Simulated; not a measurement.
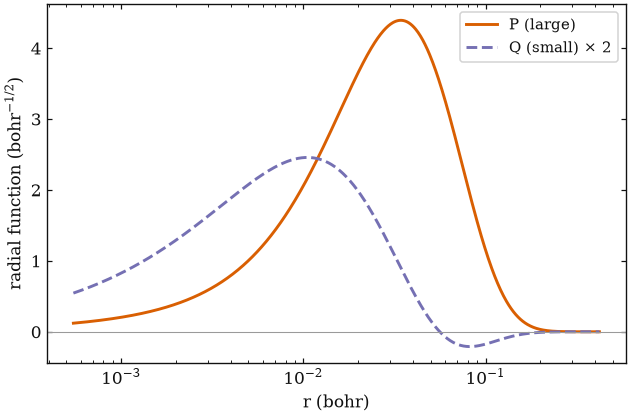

U⁸⁷⁺ (Z = 92, 5 electrons) in the configuration [He] 2s2 2p1 (2p1/2: 1). Level of theory: Dirac Kohn-Sham, PBE, spin-unpolarised, spherical densities, point nucleus. Computed with the in-house radial solver.

```
Z 92
configuration [He] 2s2 2p1 3s0 3p0 3d0
relativity Dirac
functional pbe,pbe
spin unpolarised
j_filling energy
nucleus point
c 137.035999084
```

The plot shows the large and small radial components of one occupied spinor.

**Which spinor (n, l, j) is it?**

It is 2p1/2. The spinor has κ = 1: the large component has l = 1 and 0 radial nodes, the small one has l = 0. The small component carries 3.2 % of the norm; ⟨r⟩ = 0.0440 bohr and the eigenvalue is −31.48 keV. The nodes of P give n − l − 1 and its extent picks the shell; Q has as many nodes as P for κ < 0 and one more for κ > 0.

The run behind this took 0.03 s (wall time) on one thread (processor not recorded).
